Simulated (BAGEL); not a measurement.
# CH5BFO− (SMILES CO[BH2-]F): RI-MP2/cc-pVDZ (density fitting with qzvpp-jkfit)

What is the energy change on altering one bond length of CH5BFO− at RI-MP2/cc-pVDZ (density fitting with qzvpp-jkfit)? 

The results are computed with BAGEL 1.2.2.

6 further runs of the same task are left out: 5 that didn't finish, 1 set aside as unsound or not needed. Runs told in other sessions of the task aren't counted.

### 1 Starting point

The species is CH5BFO− (9 atoms), meant as a singlet with charge -1. SMILES: `CO[BH2-]F`. Geometry: relaxed at GFN2-xTB. This is one conformer, not always the lowest.

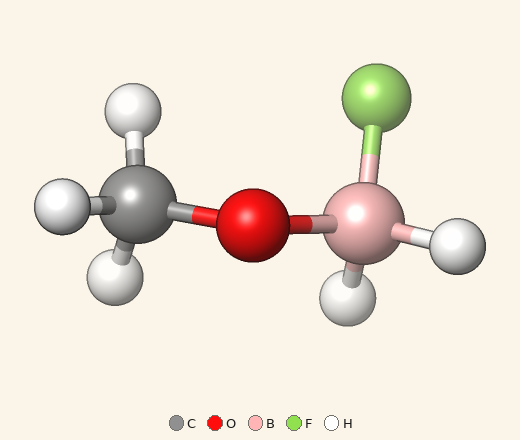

The structure, seen from a chosen angle (carbon grey, oxygen red, boron pink, fluorine green, hydrogen white).

### 2 The energy at RI-MP2/cc-pVDZ (density fitting with qzvpp-jkfit)

File job.json:

```json
{ "bagel" : [

{
  "title" : "molecule",
  "basis" : "cc-pvdz.json",
  "df_basis" : "qzvpp-jkfit",
  "angstrom" : "true",
  "geometry" : [
    { "atom" : "C", "xyz" : [      -0.702570,       0.883720,      -0.421190 ] },
    { "atom" : "O", "xyz" : [      -0.021970,       0.477570,       0.702640 ] },
    { "atom" : "B", "xyz" : [       0.667880,      -0.838030,       0.563600 ] },
    { "atom" : "F", "xyz" : [       1.697590,      -0.745800,      -0.445380 ] },
    { "atom" : "H", "xyz" : [      -1.503990,       0.172220,      -0.702480 ] },
    { "atom" : "H", "xyz" : [      -1.167310,       1.863550,      -0.225200 ] },
    { "atom" : "H", "xyz" : [      -0.042160,       0.986670,      -1.299070 ] },
    { "atom" : "H", "xyz" : [      -0.116840,      -1.717360,       0.197160 ] },
    { "atom" : "H", "xyz" : [       1.189360,      -1.082540,       1.629940 ] }
  ]
},

{
  "title" : "hf",
  "charge" : -1
},

{
  "title" : "mp2",
  "charge" : -1,
  "ncore" : 4
}

]}
```

The basis set cc-pVDZ is read from a file made from the Basis Set Exchange's data (not shown).

On the command line:

```bash
$ BAGEL_NUM_THREADS=1 BAGEL job.json > job.out
```

The program printed:

```text
* using 1 threads per process

  ===============================================================
  ===============================================================

  *** Geometry ***

  { "atom" : "C", "xyz" : [     -1.327665,      1.669989,     -0.795934 ] },
  { "atom" : "O", "xyz" : [     -0.041517,      0.902477,      1.327797 ] },
  { "atom" : "B", "xyz" : [      1.262110,     -1.583647,      1.065050 ] },
  { "atom" : "F", "xyz" : [      3.207980,     -1.409358,     -0.841646 ] },
  { "atom" : "H", "xyz" : [     -2.842129,      0.325449,     -1.327495 ] },
  { "atom" : "H", "xyz" : [     -2.205896,      3.521599,     -0.425566 ] },
  { "atom" : "H", "xyz" : [     -0.079671,      1.864536,     -2.454887 ] },
  { "atom" : "H", "xyz" : [     -0.220796,     -3.245340,      0.372578 ] },
  { "atom" : "H", "xyz" : [      2.247565,     -2.045704,      3.080140 ] },

  Number of auxiliary basis functions:      394

  Since a DF basis is specified, we compute 2- and 3-index integrals:
    o Being stored without compression. Storage requirement is 0.021 GB

  Number of basis functions:       81
  Number of electrons      :       33

    * METHOD: MOLECULE                             0.26

  *** RHF ***

  === Nuclear Repulsion ===
   120.2039782634

      * DIIS with orbital gradients will be used.

  === RHF iteration (cc-pvdz.json) ===
      0       -239.58106507          0.01804022           0.05
      1       -239.76555449          0.01102138           0.05
      2       -239.84116106          0.00149324           0.05
      3       -239.84297466          0.00050780           0.05
      4       -239.84310670          0.00010229           0.05
      5       -239.84311439          0.00003636           0.05
      6       -239.84311559          0.00001356           0.05
      7       -239.84311580          0.00000316           0.05
      8       -239.84311580          0.00000151           0.05
      9       -239.84311581          0.00000042           0.05
     10       -239.84311581          0.00000019           0.05
     11       -239.84311581          0.00000005           0.06
     12       -239.84311581          0.00000002           0.05
     13       -239.84311581          0.00000001           0.05
    * SCF iteration converged.

    * Permanent dipole moment:
           (    0.718372,    -1.014670,     0.787897) a.u.

    * METHOD: HF                                   0.95

  *** RHF ***

  === Nuclear Repulsion ===
   120.2039782634

      * DIIS with orbital gradients will be used.

  === RHF iteration (cc-pvdz.json) ===
      0       -239.84311581          0.00000000           0.05
    * SCF iteration converged.

    * Permanent dipole moment:
           (    0.718372,    -1.014670,     0.787897) a.u.

  === DF-MP2 calculation ===

    * freezing 4 orbitals
    * 3-index integral transformation done
    * assembly done

      MP2 correlation energy:   -0.6289050481      0.05

      MP2 total energy:       -240.4720208545

    * METHOD: MP2                                  0.18

  ===============================================================
```

Wall time 1.6 s (1 thread of Arm Neoverse N1, shared host); peak memory 0.092 GiB.

### 3 The distorted shape

File mp2.json:

```json
{ "bagel": [

{
  "title": "molecule",
  "basis": "cc-pvdz.json",
  "df_basis": "qzvpp-jkfit",
  "angstrom": true,
  "geometry": [
    { "atom": "C", "xyz": [      -1.119755,       1.079328,      -1.274263 ] },
    { "atom": "O", "xyz": [      -0.439155,       0.673178,      -0.150433 ] },
    { "atom": "B", "xyz": [       0.250695,      -0.642422,      -0.289473 ] },
    { "atom": "F", "xyz": [       1.280405,      -0.550192,      -1.298453 ] },
    { "atom": "H", "xyz": [      -1.921175,       0.367828,      -1.555553 ] },
    { "atom": "H", "xyz": [      -1.584495,       2.059158,      -1.078273 ] },
    { "atom": "H", "xyz": [      -0.459345,       1.182278,      -2.152143 ] },
    { "atom": "H", "xyz": [      -0.534025,      -1.521752,      -0.655913 ] },
    { "atom": "H", "xyz": [       1.189360,      -1.082540,       1.629940 ] }
  ]
},

{ "title": "hf", "charge": -1 },

{ "title": "mp2", "charge": -1, "ncore": 4 }

]}
```

The basis set cc-pVDZ is read from a file made from the Basis Set Exchange's data (not shown).

On the command line:

```bash
$ BAGEL_NUM_THREADS=1 BAGEL mp2.json > mp2.out
```

The program printed:

```text
* using 1 threads per process

  ===============================================================
  ===============================================================

  *** Geometry ***

  { "atom" : "C", "xyz" : [     -2.116030,      2.039634,     -2.408008 ] },
  { "atom" : "O", "xyz" : [     -0.829883,      1.272122,     -0.284277 ] },
  { "atom" : "B", "xyz" : [      0.473745,     -1.214002,     -0.547025 ] },
  { "atom" : "F", "xyz" : [      2.419615,     -1.039712,     -2.453721 ] },
  { "atom" : "H", "xyz" : [     -3.630495,      0.695094,     -2.939569 ] },
  { "atom" : "H", "xyz" : [     -2.994262,      3.891245,     -2.037641 ] },
  { "atom" : "H", "xyz" : [     -0.868036,      2.234182,     -4.066961 ] },
  { "atom" : "H", "xyz" : [     -1.009161,     -2.875695,     -1.239496 ] },
  { "atom" : "H", "xyz" : [      2.247565,     -2.045704,      3.080140 ] },

  Number of auxiliary basis functions:      394

  Since a DF basis is specified, we compute 2- and 3-index integrals:
    o Being stored without compression. Storage requirement is 0.021 GB

  Number of basis functions:       81
  Number of electrons      :       33

    * METHOD: MOLECULE                             0.25

  *** RHF ***

  === Nuclear Repulsion ===
   117.7683403813

      * DIIS with orbital gradients will be used.

  === RHF iteration (cc-pvdz.json) ===
      0       -239.49834181          0.01747300           0.05
      1       -239.67829215          0.01124169           0.05
      2       -239.75882573          0.00153654           0.05
      3       -239.76106446          0.00045594           0.05
      4       -239.76120922          0.00011067           0.05
      5       -239.76122163          0.00004014           0.05
      6       -239.76122334          0.00001780           0.05
      7       -239.76122374          0.00000338           0.05
      8       -239.76122376          0.00000140           0.05
      9       -239.76122376          0.00000040           0.05
     10       -239.76122376          0.00000015           0.05
     11       -239.76122376          0.00000004           0.05
     12       -239.76122376          0.00000001           0.05
     13       -239.76122376          0.00000001           0.05
    * SCF iteration converged.

    * Permanent dipole moment:
           (    1.544339,    -1.432511,     2.327100) a.u.

    * METHOD: HF                                   0.92

  *** RHF ***

  === Nuclear Repulsion ===
   117.7683403813

      * DIIS with orbital gradients will be used.

  === RHF iteration (cc-pvdz.json) ===
      0       -239.76122376          0.00000000           0.05
    * SCF iteration converged.

    * Permanent dipole moment:
           (    1.544338,    -1.432510,     2.327100) a.u.

  === DF-MP2 calculation ===

    * freezing 4 orbitals
    * 3-index integral transformation done
    * assembly done

      MP2 correlation energy:   -0.6279432187      0.05

      MP2 total energy:       -240.3891669775

    * METHOD: MP2                                  0.18

  ===============================================================
```

It took 1.5 s on 1 thread of Arm Neoverse N1, shared host; peak memory 0.092 GiB.

### 4 What came out

At RI-MP2/cc-pVDZ (density fitting with qzvpp-jkfit), 4 core orbitals frozen:

| quantity | value |
| --- | --- |
| first shape: total energy | -240.47202 Eh |
| first shape: correlation energy (4 core orbitals frozen) | -628.9 mEh |
| distorted shape: total energy | -240.38917 Eh |
| distorted shape: correlation energy (4 core orbitals frozen) | -627.9 mEh |
| energy change with the B3–H9 bond stretched from 1.212 to 2.181 Å | 2.255 eV |

In words: With the B3–H9 bond stretched from 1.212 to 2.181 Å the energy rises by 2.25 eV (52 kcal/mol). The first shape isn't relaxed at this level, so the change isn't measured from a minimum.
